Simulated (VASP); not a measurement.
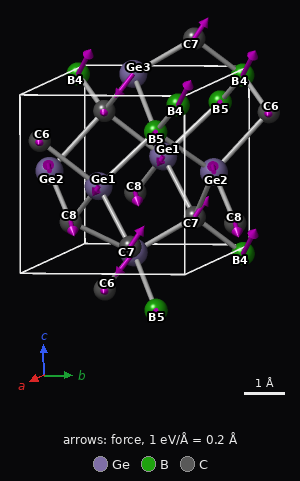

Starting geometry of solid Ge3B2C3 (a generated structure, set up in P1) with the computed forces as purple arrows. Style: ball-and-stick. Shown: the cell of the calculation, slightly off an axis.

The run lets cell and atoms move.

The calculation used VASP 6.6.1, Kohn-Sham DFT of a periodic cell, PBE, VASP PAW PBE potentials, recommended.

Input
```
PREC = Normal ; ENCUT = 520
EDIFF = 1E-5 ; ISMEAR = 0
SIGMA = 0.15 ; LREAL = Auto
LASPH = True ; NELM = 80
ALGO = Fast ; ISIF = 3
LWAVE = False ; LCHARG = False
GGA = PE ; IBRION = 2
NSW = 110 ; EDIFFG = -0.03
ISYM = 0 ; KPAR = 2
```

Launched with:
```bash
cat potpaw_PBE.64/Ge_d/POTCAR potpaw_PBE.64/B/POTCAR potpaw_PBE.64/C/POTCAR > POTCAR
mpirun -np 2 vasp_std > vasp.out
```

**What follows when this structure is relaxed?**

It isn't relaxed: the largest force vector, on B4, is 5.28 eV/Å. The final displacements follow the starting forces only in part (cosine between the two patterns 0.84). The energy falls by 1.919 eV per cell of the calculation in 13 geometry steps. The largest force component goes from 5.2 to 0.025 eV/Å. The pressure goes from 5.44 to −0.07 GPa. B4 moves most relative to the cell: 0.26 Å roughly along [0 1 2]. By element the largest moves are B 0.26 Å, Ge 0.21 Å, C 0.17 Å. Cell: a 4.429 → 4.500 Å (+1.6 %), b 4.510 → 4.462 Å (−1.1 %), c 4.557 → 4.456 Å (−2.2 %), α 86.2° → 88.1°, β 89.6° → 88.6°, γ 87.9° → 88.7°. Volume −1.5 %. Among the contacts that change: B4–C8 2.097 → 1.716 Å, B4–B5 1.530 → 1.766 Å, Ge2–C7 2.210 → 1.977 Å, Ge3–B5 2.307 → 2.093 Å. New near contacts form, among them: B4–C8 (2.10 → 1.72 Å). Among the angles between lasting bonds that change: B5–B4–C6 119.2° → 108.7°, B5–Ge3–C6 114.6° → 123.6°, C7–Ge3–C8 126.0° → 118.0°. Within 0.06 Å the space group is P1 at the start and R3m at the end; at a tighter tolerance it can be lower.

Timing: the PBE cell relaxation behind this (8 atoms in its input) needed 12 min (wall time) on 2 MPI ranks of Intel Xeon Platinum 8259CL (Skylake/Cascade Lake). The host was shared, so the time is rough.
